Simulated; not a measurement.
# What LaGaO3 (Pm-3m) distorts into

Wanted: the energy along a soft mode of LaGaO3 (Pm-3m) and the structure at the end.

Calculated with an electronic-structure code; DFT PBEsol, scalar-relativistic, plane waves, PAW; PAW set soft_1.

### 1. Starting point

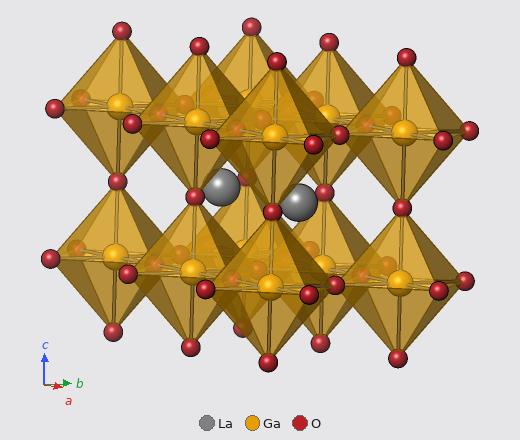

The cell as given, slightly off an axis (lanthanum grey, gallium orange, oxygen red). 2×1×1 cells are drawn. Some periodic images of atoms are drawn too.

### 2. Phonons on a q mesh

The cell comes from relaxations at this level that are not shown. Stability and thermal properties need the whole zone. Linear response on a 4×4×4 q mesh gives force constants as far as a supercell of that size would, and the tensors from the zone-centre run are typed in so that the long-range dipole term is interpolated apart.

Input file input.yaml:

```yaml
crystal:
  lattice:
    - [3.8649841263, 0.0, 0.0]
    - [0.0, 3.8649841263, 0.0]
    - [0.0, 0.0, 3.8649841263]
  atoms:
    - { symbol: La, position: [0.5, 0.5, 0.5] }
    - { symbol: Ga, position: [0.0, 0.0, 0.0] }
    - { symbol: O, position: [0.0, 0.5, 0.0] }
    - { symbol: O, position: [0.0, 0.0, 0.5] }
    - { symbol: O, position: [0.5, 0.0, 0.0] }
kpoints:
  mp_grid: { grid: [8, 8, 8] }
hamiltonian:
  xc: pbesol
  pseudopotentials: { kind: paw, paw: { folder: soft_1 }, xc_functional: pbe }
scf:
  occupations: { method: fixed }
output:
  eigenvalues: true
phonons:
  method: dfpt
  qmesh: [4, 4, 4]
  temperatures: { t_max: 1000, t_step: 50 }
  qpath:
    path:
      - [[0.0, 0.0, 0.0], [0.0, 0.5, 0.0], [0.5, 0.5, 0.0], [0.0, 0.0, 0.0], [0.5, 0.5, 0.5], [0.0, 0.5, 0.0]]
      - [[0.5, 0.5, 0.5], [0.5, 0.5, 0.0]]
    npoints: 10
  non_analytic_term:
    high_frequency_dielectric_tensor: [[5.2665, 0.0, 0.0], [0.0, 5.2665, 0.0], [0.0, 0.0, 5.2665]]
    born_effective_charges:
      - { species: La, tensor: [[4.4818, 0.0, 0.0], [0.0, 4.4818, 0.0], [0.0, 0.0, 4.4818]] }
      - { species: Ga, tensor: [[3.224, 0.0, 0.0], [0.0, 3.224, 0.0], [0.0, 0.0, 3.224]] }
      - { species: O, tensor: [[-2.4474, 0.0, 0.0], [0.0, -2.8111, 0.0], [0.0, 0.0, -2.4474]] }
      - { species: O, tensor: [[-2.4474, 0.0, 0.0], [0.0, -2.4474, 0.0], [0.0, 0.0, -2.8111]] }
      - { species: O, tensor: [[-2.8111, 0.0, 0.0], [0.0, -2.4474, 0.0], [0.0, 0.0, -2.4474]] }
    source: "zone-centre run at this cell"
```

The run is started by

```
$ dft run input.yaml --threads 4 --pin off --max-ram 10240MiB --backend cpu --events-out ev --progress --plain --runs-dir out
```

Numbers of over 12 decimals in the logs are rounded to 6 here.

The log of the run:

```text
Engine: dft, aarch64-unknown-linux-gnu
Pseudopotentials: kind: paw
Pseudopotential: La, paw, valence charge 11, recommended cutoff 420 eV (normal), soft_1/La.paw
Pseudopotential: Ga, paw, valence charge 13, recommended cutoff 420 eV (normal), soft_1/Ga.paw
Pseudopotential: O, paw, valence charge 6, recommended cutoff 420 eV (normal), soft_1/O.paw
Functional definition: PBEsol
  exchange = pbesol_x
  correlation = pbesol_c
Crystal: 5 atoms, lattice volume = 57.736 Å³
Basis set: ecut = 420 eV, 1141 PW (Γ), exchange–correlation on 54×54×54 points (8 copies of the dense FFT grid, shifted against one another)
Bands: 26, of which v1, the nominal top of the filled ones, is band 21 counted from 1 (20 counted from 0)
Symmetry: 48 space group operations
k-points: 35 of 512
Non-local potential: La, projectors of the file, l = 0: 3, l = 1: 2, l = 2: 2, l = 3: 3
Non-local potential: Ga, projectors of the file, l = 0: 2, l = 1: 2, l = 2: 3, l = 3: 1
Non-local potential: O, projectors of the file, l = 0: 2, l = 1: 2, l = 2: 1
PAW form: soft (Blöchl's): semilocal exchange-correlation on the pseudo side does not see the compensation charge
PAW frozen core: La, regenerated for the run's functional, and the local potential with it (the file was generated under x = pbe(κ = 0.804, μ = 0.219515), c = pbe(β = 0.066725))
PAW frozen core: Ga, regenerated for the run's functional, and the local potential with it (the file was generated under x = pbe(κ = 0.804, μ = 0.219515), c = pbe(β = 0.066725))
PAW frozen core: O, regenerated for the run's functional, and the local potential with it (the file was generated under x = pbe(κ = 0.804, μ = 0.219515), c = pbe(β = 0.066725))
PAW one-centre angular grid: La, 590 points (default); XC on 64 Gauss nodes
PAW one-centre angular grid: Ga, 590 points (default); XC on 64 Gauss nodes
PAW one-centre angular grid: O, 110 points (default); XC on 64 Gauss nodes
Initial density: superposition of atomic densities (chi_scale 0.1, normalization cell, long waves kept (reshape's long-wave potential 0.00 eV rms))
Initial wavefunctions: pseudopotential atomic-orbital guess
Functional: x = pbesol(κ = 0.804, μ = 0.123457), c = pbesol(β = 0.046)
SCF iter   1: F=—  HF=-11593.449494 eV  |F-HF|=—  |Δ(HF+E_count)|=         —  Δρ=7.83e-2  dr2=1.91e0  ethr=3.10e-3  ⟨swp⟩=3.0  Hψ=3402  notcnv=0  defer=19
preconditioner: auto → Resta (q_TF=auto, 2.587 Å⁻¹)  ε∞=7.9  [insulator: Δε(μ)=2.392 eV  Ē_g=11.728 eV  n_scr=18 (ndim 8)  ℏωp=30.9 eV  f_vac=0.000  ε∞_Penn≈7.9]
SCF iter   2: F=—  HF=-11593.191132 eV  |F-HF|=—  |Δ(HF+E_count)|=   2.58e-1  Δρ=3.68e-2  dr2=3.99e-1  ethr=3.10e-3  ⟨swp⟩=3.7  Hψ=2134  notcnv=0  defer=47
SCF iter   3: F=—  HF=-11593.153842 eV  |F-HF|=—  |Δ(HF+E_count)|=   3.73e-2  Δρ=1.74e-2  dr2=9.58e-2  ethr=9.51e-4  ⟨swp⟩=2.0  Hψ=1742  notcnv=0  defer=25
SCF iter   4: F=—  HF=-11593.135170 eV  |F-HF|=—  |Δ(HF+E_count)|=   1.87e-2  Δρ=2.76e-3  dr2=3.14e-3  ethr=2.28e-4  ⟨swp⟩=2.4  Hψ=1707  notcnv=0  defer=74
SCF iter   5: F=—  HF=-11593.136619 eV  |F-HF|=—  |Δ(HF+E_count)|=   1.45e-3  Δρ=8.26e-4  dr2=2.89e-4  ethr=7.48e-6  ⟨swp⟩=2.2  Hψ=1716  notcnv=0  defer=103
SCF iter   6: F=—  HF=-11593.136531 eV  |F-HF|=—  |Δ(HF+E_count)|=   8.77e-5  Δρ=5.01e-4  dr2=8.73e-5  ethr=6.87e-7  ⟨swp⟩=2.0  Hψ=1638  notcnv=0  defer=103
SCF iter   7: F=—  HF=-11593.136470 eV  |F-HF|=—  |Δ(HF+E_count)|=   6.05e-5  Δρ=9.61e-5  dr2=3.81e-6  ethr=2.08e-7  ⟨swp⟩=2.0  Hψ=1491  notcnv=0  defer=104
SCF iter   8: F=—  HF=-11593.136478 eV  |F-HF|=—  |Δ(HF+E_count)|=   7.88e-6  Δρ=2.00e-5  dr2=2.57e-7  ethr=9.08e-9  ⟨swp⟩=2.0  Hψ=1575  notcnv=0  defer=93
SCF iter   9: F=—  HF=-11593.136478 eV  |F-HF|=—  |Δ(HF+E_count)|=   6.68e-8  Δρ=4.01e-6  dr2=7.09e-9  ethr=6.12e-10  ⟨swp⟩=2.1  Hψ=1482  notcnv=0  defer=70
SCF iter  10: F=—  HF=-11593.136478 eV  |F-HF|=—  |Δ(HF+E_count)|=   1.99e-9  Δρ=5.14e-7  dr2=1.58e-10  ethr=1.69e-11  ⟨swp⟩=2.0  Hψ=1587  notcnv=0  defer=64
SCF iter  11: F=—  HF=-11593.136478 eV  |F-HF|=—  |Δ(HF+E_count)|=  2.18e-11  Δρ=1.25e-7  dr2=1.03e-11  ethr=1.00e-12  ⟨swp⟩=2.4  Hψ=1623  notcnv=0  defer=65
SCF iter  12: F=-11593.136478 eV  HF=-11593.136478 eV  |F-HF|=3.64e-12  |Δ(HF+E_count)|=  7.28e-12  Δρ=4.33e-8  dr2=1.06e-12  ethr=1.00e-12  ⟨swp⟩=10.4  Hψ=5066  notcnv=0
SCF 1 converged in 12 iterations: F = -11593.136478 eV  dr2 = 1.06e-12
  greatest PAW one-centre occupation: 0.998 electrons in one spin orbital (limit 2), on the Ga atom at site 1 (counted from 0), in its partial waves of l = 2
NSCF: frozen V_eff on 35 k-points
NSCF: frozen V_eff on 125 k-points
DFPT response loops at q = (0, 0, 0) (fractional): preconditioner auto → none (the input reference at scf.mixing.eps_inf says where Resta's filter doesn't serve); β = 0.50; Broyden in place of MSR1
NSCF: frozen V_eff on 400 k-points
DFPT response loops at q = (0, 0, 0.25) (fractional): preconditioner auto → Resta (q_TF=auto, 2.587 Å⁻¹)  ε∞=4.2 (no band partly filled); β = 1.00, the filter's whole step (`scf.mixing.beta` (0.50) is not read by the response loops at its default; to damp them type it under 1.00, their step now; it binds the ground state too); Broyden in place of MSR1
NSCF: frozen V_eff on 250 k-points
DFPT response loops at q = (0, 0, -0.5) (fractional): mixed as the last ones told, above
NSCF: frozen V_eff on 640 k-points
DFPT response loops at q = (0, 0.25, 0.25) (fractional): mixed as the last ones told, above
NSCF: frozen V_eff on 400 k-points
DFPT response loops at q = (0, 0.25, -0.5) (fractional): mixed as the last ones told, above
NSCF: frozen V_eff on 250 k-points
DFPT response loops at q = (0, -0.5, -0.5) (fractional): mixed as the last ones told, above
NSCF: frozen V_eff on 1024 k-points
DFPT response loops at q = (0.25, 0.25, 0.25) (fractional): preconditioner auto → none (the input reference at scf.mixing.eps_inf says where Resta's filter doesn't serve); β = 0.50; Broyden in place of MSR1
NSCF: frozen V_eff on 640 k-points
DFPT response loops at q = (0.25, 0.25, -0.5) (fractional): preconditioner auto → Resta (q_TF=auto, 2.587 Å⁻¹)  ε∞=4.2 (no band partly filled); β = 1.00, the filter's whole step (`scf.mixing.beta` (0.50) is not read by the response loops at its default; to damp them type it under 1.00, their step now; it binds the ground state too); Broyden in place of MSR1
NSCF: frozen V_eff on 400 k-points
DFPT response loops at q = (0.25, -0.5, -0.5) (fractional): mixed as the last ones told, above
NSCF: frozen V_eff on 250 k-points
DFPT response loops at q = (-0.5, -0.5, -0.5) (fractional): preconditioner auto → none (the input reference at scf.mixing.eps_inf says where Resta's filter doesn't serve); β = 0.50; Broyden in place of MSR1
SCF converged after 12 iterations
Free energy (F): -11593.136478 eV
Harris-Foulkes:  -11593.136478 eV  (|F-HF|=3.64e-12)
Internal energy: -11593.136478 eV  (E = F + TS)
E sigma→0 (E₀):  -11593.136478 eV
Fermi energy:    11.551969 eV
--- Per-component energies (eV) ---
  E_band       = 75.637912
  E_kinetic    = 805.871031
  E_local      = -2418.787293  (includes V_loc(G=0)·N_el)
  E_nonlocal   = 162.280108
  E_hartree    = 1316.424277
  E_xc         = -418.033401
  E_vxc        = -475.073185  (∫ρ·V_xc dr)
  E_paw        = -7763.448487  (= ΣΔE_a)
  E_vpaw       = -631.503499  (= ΣTr[D̂ρ^β])
  E_aug_tail   = 0.002240  (compensation charges beyond the density's cutoff)
  E_ewald      = -3278.582831
  E_core_change = 1.137879  (= ΣΔE_core)
  E_smearing   = -0.000000  (= −TS)
  E_closure    = 0.000000  (closes the sum)
  Σ components = -11593.136478   (vs F -11593.136478, Δ=0.00e0)
--- Band table (eV; the first three rows and the last of 35) ---
  k-point 0: bands = [... 17 lower, 10.2006, 11.3217, 11.3217, 11.3217, 14.8989, 14.8989, 15.4525, 15.8440, ... 1 higher]
  k-point 1: bands = [... 17 lower, 10.1258, 10.9758, 11.2346, 11.2346, 15.0955, 15.1761, 15.8277, 15.9284, ... 1 higher]
  k-point 2: bands = [... 17 lower, 10.0230, 10.2329, 10.9980, 10.9980, 15.4207, 15.6290, 15.7916, 15.9779, ... 1 higher]
  k-point 34: bands = [... 17 lower, 11.5392, 11.5520, 11.5520, 11.5520, 15.7311, 15.7311, 15.7311, 15.9396, ... 1 higher]
--- Phonons (Γ-DFPT): 4 representative perturbations + reference (Σ response iterations 14) ---
  ASR residual: 3.761e-5 → 0.000e0 eV/Å²; symmetrization residual: 7.303e-7 eV/Å²
  ASR residual per site (eV/Å²): 1.02e-5 3.73e-5 3.76e-5 3.76e-5 3.76e-5
  Γ frequencies (cm⁻¹): 0.00 0.00 0.00 66.92 66.92 66.92 175.46 175.46 175.46 250.66 250.66 250.66 653.69 653.69 653.69
--- Phonons (arbitrary-q DFPT): 10 irreducible q on the 4×4×4 mesh ---
  q = [0.0000, 0.0000, 0.0000] (star 1, of the zone-centre solve; hermiticity 6.68e-8, symmetrization 1.36e-12): -0.00 -0.00 0.00 66.92 66.92 66.92 175.46 175.46 175.46 250.66 250.66 250.66 653.69 653.69 653.69
  q = [0.0000, 0.0000, 0.2500] (star 6, 9 solved perturbations in 1560 linear systems a pass and spin channel, the states on 200 of 512 k-point pairs; hermiticity 9.94e-8, symmetrization 1.20e-12): 49.54 49.54 111.04 111.04 128.52 205.33 205.33 218.20 223.01 251.68 251.68 452.27 653.53 653.53 703.39
  q = [0.0000, 0.0000, -0.5000] (star 3, 9 solved perturbations in 975 linear systems a pass and spin channel, the states on 125 of 512 k-point pairs; hermiticity 1.26e-7, symmetrization 1.04e-12): 57.32 57.32 142.01 142.01 179.59 235.53 235.53 250.35 250.35 250.61 263.19 455.74 653.39 653.39 690.84
  q = [0.0000, 0.2500, 0.2500] (star 12, 9 solved perturbations in 2460 linear systems a pass and spin channel, the states on 320 of 512 k-point pairs; hermiticity 5.73e-8, symmetrization 4.30e-14): 45.58 56.13 71.60 121.18 150.99 174.02 215.19 227.76 255.15 287.63 300.60 448.98 590.43 653.24 736.06
  q = [0.0000, 0.2500, -0.5000] (star 12, 15 solved perturbations on 200 of 512 k-point pairs; hermiticity 8.76e-8, symmetrization 7.28e-14): -54.47 59.30 78.26 120.58 177.36 190.31 248.39 252.20 257.14 310.66 328.73 446.03 558.22 652.93 739.65
  q = [0.0000, -0.5000, -0.5000] (star 3, 9 solved perturbations in 975 linear systems a pass and spin channel, the states on 125 of 512 k-point pairs; hermiticity 4.97e-8, symmetrization 1.34e-13): -174.98 59.63 73.22 73.22 200.64 232.33 232.33 267.54 267.54 352.75 352.75 438.10 491.05 652.44 752.24
  q = [0.2500, 0.2500, 0.2500] (star 8, 4 solved perturbations in 1376 linear systems a pass and spin channel, the states on 512 of 512 k-point pairs; hermiticity 4.45e-8, symmetrization 3.12e-13): -53.88 60.44 60.44 86.49 86.49 110.37 246.83 266.40 266.40 322.54 322.54 437.49 588.41 588.41 762.10
  q = [0.2500, 0.2500, -0.5000] (star 12, 9 solved perturbations in 2460 linear systems a pass and spin channel, the states on 320 of 512 k-point pairs; hermiticity 6.49e-8, symmetrization 2.23e-13): -113.68 22.59 68.03 79.07 106.41 108.44 254.61 267.84 308.01 339.70 344.97 426.81 541.39 586.31 768.94
  q = [0.2500, -0.5000, -0.5000] (star 6, 9 solved perturbations in 1560 linear systems a pass and spin channel, the states on 200 of 512 k-point pairs; hermiticity 8.00e-8, symmetrization 1.71e-13): -194.53 -89.60 -89.60 81.51 101.39 101.39 260.84 309.33 309.33 362.20 362.20 408.64 488.49 566.31 779.26
  q = [-0.5000, -0.5000, -0.5000] (star 1, 4 solved perturbations in 350 linear systems a pass and spin channel, the states on 125 of 512 k-point pairs; hermiticity 2.97e-8, symmetrization 2.80e-13): -212.99 -212.99 -212.99 94.43 94.43 94.43 311.92 311.92 311.92 373.91 373.91 373.91 485.80 485.80 789.62
  sum rule: each row above includes the acoustic sum rule's correction from the zone centre's row sums; it moved no ω² by more than (0.80 cm⁻¹)²
  mesh force constants: q→R imaginary residual 1.63e-18; ASR residual 3.761e-5 → 0.000e0 eV/Å²; symmetrization residual 2.132e-14 eV/Å²
  interpolated dispersion: 63 rows × 15 modes
  density of states and harmonic sums: on the 16×16×16 q-mesh, interpolated from the force constants of a 4×4×4 supercell (with the dipole–dipole term of supplied tensors)
  largest difference from the sums on the solved wave vectors: F 2.43e-2 eV, S 2.63e-5 and C_V 1.05e-5 eV/K
  zero-point energy: 0.267392 eV/cell   skipped modes (ω ≤ 0): 153, of them read as no rigid motion or as one in doubt: 150 (8.779e-1 modes/cell left out, lowest -212.99 cm⁻¹)   left out of the sums: 5.86e-2 of the cell's modes: C_V's classical limit lies that fraction below 3 k_B per atom; for a crystal, a wire or a layer, F and S can be off by more, and a phonons.interpolated_qmesh denser along its periods is the remedy for the sampling
```

Wall time 13 min (4 threads of Arm Neoverse V1, shared host); peak memory 2.3 GiB; 50 min of CPU time.

In the SCF lines HF is the Harris–Foulkes energy and dr2 the Hartree energy of the density residual, in eV; the loop may stop once dr2 is under the threshold and the program's other checks hold. Hψ counts applications of the Hamiltonian.

Numbers from this step:

* gap on the k-mesh: 3.347 eV
* volume per atom: 11.55 Å³
* sum-rule residual before enforcement: 3.76e-5 eV/Å²
* lowest frequency on the path: -213.0 cm⁻¹
* point group: m-3m
* highest frequency on the path or at a solved wavevector: 789.6 cm⁻¹
* highest optical mode at the zone centre (no LO-TO term): 653.7 cm⁻¹
* lowest optical zone-centre mode: 66.92 cm⁻¹
* lowest mode on the q mesh (acoustic modes at Γ apart): -213.0 cm⁻¹

Frequencies (cm⁻¹) solved at each irreducible wavevector; negative means imaginary. Frequencies by wavevector, by row:

```
q in reciprocal lattice units  star  mode 1  mode 2  mode 3  mode 4  mode 13  mode 14  mode 15
                        0 0 0     1       0       0       0    66.9    653.7    653.7    653.7
                     0 0 0.25     6    49.5    49.5     111     111    653.5    653.5    703.4
                     0 0 -0.5     3    57.3    57.3     142     142    653.4    653.4    690.8
                  0 0.25 0.25    12    45.6    56.1    71.6   121.2    590.4    653.2    736.1
                  0 0.25 -0.5    12   -54.5    59.3    78.3   120.6    558.2    652.9    739.6
                  0 -0.5 -0.5     3    -175    59.6    73.2    73.2    491.1    652.4    752.2
               0.25 0.25 0.25     8   -53.9    60.4    60.4    86.5    588.4    588.4    762.1
               0.25 0.25 -0.5    12  -113.7    22.6      68    79.1    541.4    586.3    768.9
               0.25 -0.5 -0.5     6  -194.5   -89.6   -89.6    81.5    488.5    566.3    779.3
               -0.5 -0.5 -0.5     1    -213    -213    -213    94.4    485.8    485.8    789.6
```

Interpolated from a 4×4×4 q mesh, with the LO-TO term (at Γ the limit along the path; where Γ stands inside the path, tables give the limit on arrival). Phonon branches along the path, in cm⁻¹:

```
    point  branch 1  branch 2  branch 3  branch 4  branch 12  branch 13  branch 14  branch 15
        Γ         0         0         0        67        451        654        654        713
        X        57        57       142       142        456        653        653        691
        M      -175        60        73        73        438        491        652        752
        Γ         0         0         0        67        451        654        654        713
        R      -213      -213      -213        94        374        486        486        790
        X        57        57       142       142        456        653        653        691
jump to R      -213      -213      -213        94        374        486        486        790
        M      -175        60        73        73        438        491        652        752
```

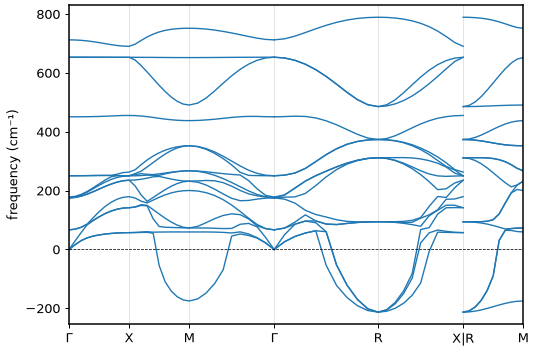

Phonon branches along the path.

Symmetry leaves 10 wavevectors to solve. The lowest mode among them, the acoustic zeros apart, lies at q = (-0.5, -0.5, -0.5) and is imaginary, 213.0i cm⁻¹, so the energy falls along it.

### 3. The mode frozen in, largest atomic shift 0 Å

The mode followed lies at q = (-0.5, -0.5, -0.5) with frequency 213.0i cm⁻¹ and is 3-fold degenerate, the softest among the wavevectors solved. At small amplitude the distorted cell has space group no. 167 by a symmetry search on the positions. The undistorted cell that holds it gives the zero of energy on the same k mesh.

System of this step: LaGaO3. Symmetry: Pm-3m, No. 221, cubic system. The conventional cell has a = 3.865 Å, b = 3.865 Å, c = 3.865 Å, α = 90.00°, β = 90.00°, γ = 90.00°. Nearest to La lie 12 O at 2.73 Å. Nearest to Ga lie 6 O at 1.93 Å. Nearest to O lie 2 Ga at 1.93 Å and 4 La at 2.73 Å. Farther neighbours and most contacts between anions are not listed.

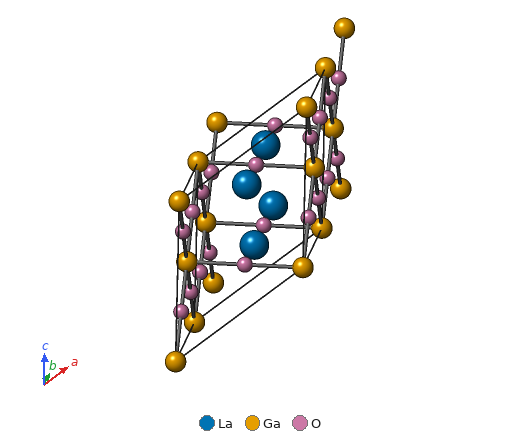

The cell of this step (lanthanum blue, gallium orange, oxygen pink). 1×2×1 cells are drawn. Some periodic images of atoms are drawn too.

Input file input.yaml:

```yaml
crystal:
  lattice:
    - [3.8649841263, 3.8649841263, 0.0]
    - [3.8649841263, 0.0, 3.8649841263]
    - [3.8649841263, 0.0, -3.8649841263]
  atoms:
    - { symbol: La, position: [0.5, 0.25, 0.75] }
    - { symbol: La, position: [0.5, 0.75, 0.25] }
    - { symbol: Ga, position: [0.0, 0.0, 0.0] }
    - { symbol: Ga, position: [0.0, 0.5, 0.5] }
    - { symbol: O, position: [0.5, 0.75, 0.75] }
    - { symbol: O, position: [0.5, 0.25, 0.25] }
    - { symbol: O, position: [0.0, 0.25, 0.75] }
    - { symbol: O, position: [0.0, 0.75, 0.25] }
    - { symbol: O, position: [0.0, 0.25, 0.25] }
    - { symbol: O, position: [0.0, 0.75, 0.75] }
kpoints:
  mp_grid: { grid: [6, 6, 6] }
hamiltonian:
  xc: pbesol
  pseudopotentials: { kind: paw, paw: { folder: soft_1 }, xc_functional: pbe }
scf:
  occupations: { method: gaussian, width: 0.02 }
output:
  forces: true
  stress: true
  eigenvalues: true
```

The log of the run:

```text
[...]
Crystal: 10 atoms, lattice volume = 115.471 Å³
Basis set: ecut = 420 eV, 2229 PW (Γ), exchange–correlation on 80×80×80 points (8 copies of the dense FFT grid, shifted against one another)
Bands: 52, of which v1, the nominal top of the filled ones, is band 42 counted from 1 (41 counted from 0)
Symmetry: 96 space group operations
[...]
k-points: 16 of 216
[...]
k-point 0: bands = [... 38 lower, 11.5392, 11.5520, 11.5520, 11.5520, 14.8989, 14.8989, 15.4524, 15.7310, ... 6 higher]
  k-point 1: bands = [... 38 lower, 11.3050, 11.4491, 11.4737, 11.4737, 15.1862, 15.1862, 15.7147, 15.7147, ... 6 higher]
  k-point 2: bands = [... 38 lower, 11.2747, 11.2747, 11.3438, 11.3438, 15.5320, 15.5320, 15.6840, 15.6840, ... 6 higher]
  k-point 15: bands = [... 38 lower, 10.6672, 10.6832, 11.2173, 11.2663, 15.5917, 15.5989, 15.6653, 15.7757, ... 6 higher]
[key lines of the parts left out:]
SCF converged after 9 iterations
Free energy (F): -23186.272722 eV
Fermi energy:    13.225458 eV
P = ⅓ Tr σ = -0.0015 GPa (-0.015 kbar)
```

Wall time 2.4 s (4 threads); peak memory 0.53 GiB.

Numbers from this step:

```yaml
pressure: -0.001541 GPa
energy_from_the_undistorted_cell: 0 meV/atom
```

At this level the gap is 3.35 eV on the k-mesh of the self-consistent run, which can miss the band edges.

(Continued in part 2 of 3.)

[Logs are printed without paths, hosts, clocks, repeated set-up lines and the standing remarks that a program may print on its own settings, such as how far it seeks lower states.]

[Hosts, paths, dates, database ids (printed as entryN), source tags and the programs' standing remarks are cut or masked in the printed files.]
